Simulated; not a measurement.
CH7NOSi

Input

```
crystal:
  periodic: [false, false, false]
  atoms:
    - { symbol: Si, position_ang: [0.106336, 0.014492, 0.104665] }
    - { symbol: "N", position_ang: [0.728401, 0.169926, 1.748173] }
    - { symbol: H, position_ang: [0.206056, 0.536808, 2.532721] }
    - { symbol: H, position_ang: [1.411445, -0.513028, 2.043582] }
    - { symbol: H, position_ang: [1.350325, -0.622191, -0.31607] }
    - { symbol: H, position_ang: [-0.216707, 1.31879, -0.51123] }
    - { symbol: O, position_ang: [-1.262767, -0.88149, -0.146988] }
    - { symbol: C, position_ang: [-1.344436, -2.222088, 0.287032] }
    - { symbol: H, position_ang: [-0.923992, -2.353195, 1.293484] }
    - { symbol: H, position_ang: [-2.399223, -2.511372, 0.313453] }
    - { symbol: H, position_ang: [-0.814737, -2.892852, -0.402123] }
basis:
  gaussian: { orbitals: "6-31G*" }
hamiltonian:
  xc: pbe0
  dispersion: d4
relax:
  f_tol: 0.03
  max_steps: 50
output:
  orbitals: {}
```

Run with:

```sh
dft run input.yaml --threads 1 --pin off --max-ram 2048MiB --backend cpu --events-out ev --progress --plain --runs-dir out
```

The fields are those of the run's last geometry, not of the input's.

Theory: RKS PBE0-D4/6-31G*.

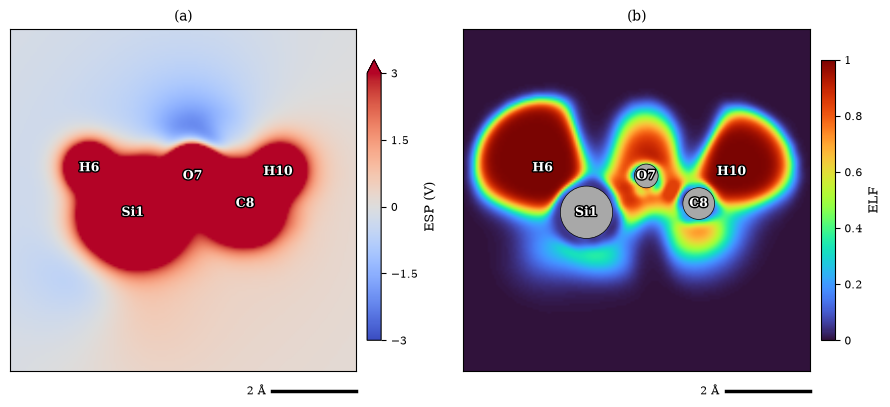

Figure 1. (a) electrostatic potential; (b) ELF on the plane of atoms Si1, O7 and C8. Grey discs cover the atomic cores in the ELF map.

Interpret the plot.

- The plane passes through Si, H, O and C nuclei.
- C–O (1.41 Å): the ELF peaks at about 0.85 between the atoms, as expected for a polar covalent bond.
- Si–O (1.66 Å): the ELF peaks at about 0.90 between the atoms (a polar covalent bond).
- C–H (1.09 Å): the ELF climbs to about 1 towards the hydrogen, as it does in any bond to H; an ordinary covalent bond to hydrogen.
- Si–H (1.48 Å): the ELF climbs to about 1 towards the hydrogen.
- The ELF also peaks beside O7, away from the bonds: lone-pair regions.
- In this plane, outside the dense part of the molecule, the potential is most negative (−2.1 V) near O7.

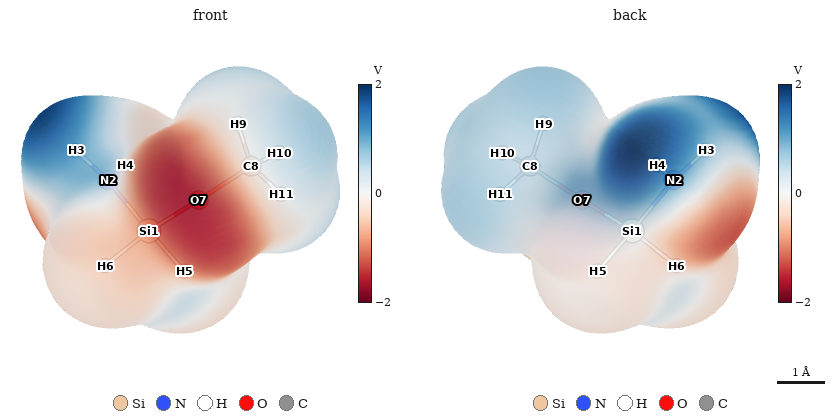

Figure 2. The electrostatic potential painted on the density surface at 0.002 e/bohr³, seen from the front and from behind; the colour scale runs from red (negative) to blue (positive).

Describe the electrostatic potential map.

The most negative region (about −1.6 V) lies over O7, the most positive (about +1.9 V) over H3 and H4. O7 is a likely acceptor of a hydrogen bond.

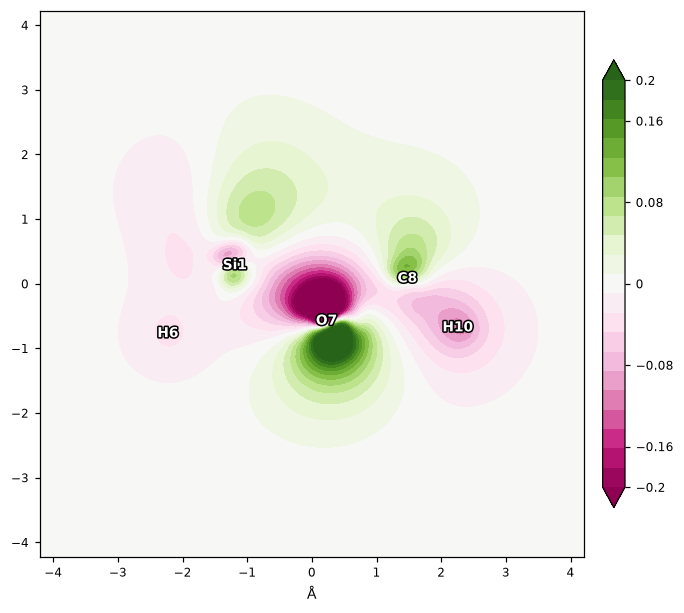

Figure 3. The HOMO−1 on the plane of atoms O7, C8 and H10 (values in Å⁻³ᐟ²; the overall sign is arbitrary).

Where does this orbital lie, and at what energy?

By Hirshfeld shares it lies mainly on O7 (about 50 %), C8 (about 10 %), Si1 (about 10 %), H5 (about 5 %), N2 (about 5 %) and H11 (about 5 %). Its energy is −7.91 eV.

Timing: the PBE0-D4/6-31G* relaxation behind this (11 atoms in its input) took 43 s of wall time on one thread of Arm Neoverse V1, with a peak memory of 0.15 GiB. The host was shared, and the program was a development build.
